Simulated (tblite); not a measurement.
```xyz
16
charge 0, multiplicity 1
C     3.4767   -0.6221   -0.2631
C     2.2699    0.1765   -0.3006
C     1.2767    0.8596   -0.3423
Ge   -0.3424    1.8486   -0.3448
Ge   -2.1359    0.6244    0.6713
Si   -2.4333   -1.6411    0.1436
H     3.9994   -0.5544   -1.2171
H     4.1361   -0.2624    0.5267
H     3.2284   -1.6655   -0.0687
H    -0.5910    2.2005   -1.7952
H    -0.0149    3.1680    0.3161
H    -1.9964    0.8355    2.1674
H    -3.3951    1.4333    0.4179
H    -2.8617   -1.7807   -1.2493
H    -1.1752   -2.3681    0.3197
H    -3.4490   -2.2431    1.0071
```

Work out the structure from the coordinates.

Formula C₃H₁₀Ge₂Si. As SMILES it reads `CC#[C][GeH2][GeH2][SiH3]`. Among its groups: alkyne, Si–H bond. This geometry has C1 symmetry. Coordination: 1 C tetrahedral; 2 C linear; 2 Ge tetrahedral; 1 Si tetrahedral.

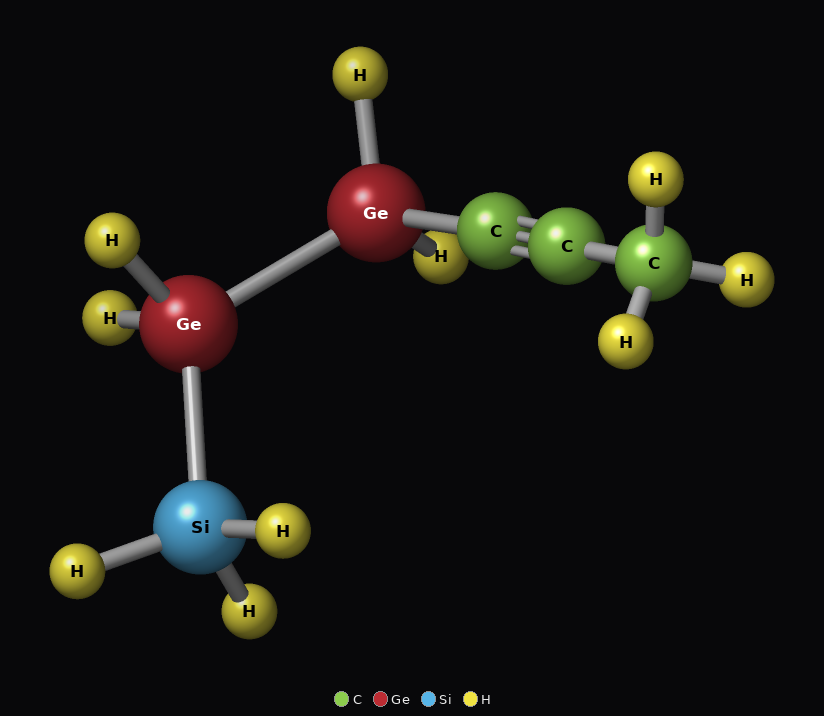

Source: calculation with tblite.

Time and hardware: the GFN2-xTB harmonic vibrations run behind this (16 atoms in its input) took 1 s of wall time on one thread of Arm Neoverse N1, with a peak memory of 0.18 GiB. The host was shared with other jobs.
